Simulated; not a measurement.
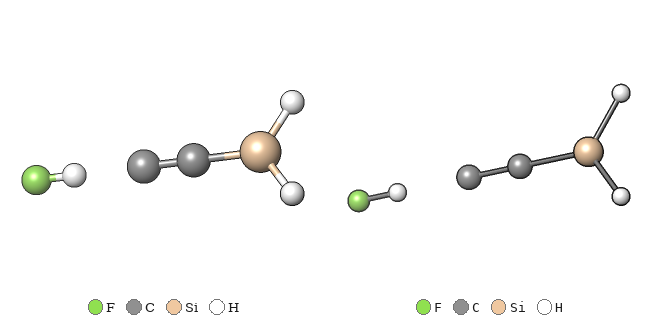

Source: calculation with the program.

The same structure drawn twice, from different directions.

Count the atoms of each element.

C2H3FSi, 7 atoms: 2 carbon, 3 hydrogen, 1 fluorine and 1 silicon. Judged by distances it falls into 2 fragments: HF, C2H2Si.

Count the bonded pairs by element.

2 Si–H, 1 C–C, 1 F–H, 1 C–Si. Sticks follow a distance rule.

The PBE0-D4/def2-TZVP run behind this (7 atoms in its input) took 33 s (wall time) on 2 threads of Arm Neoverse V1. The host was shared, so the time is rough. The program was a development build.
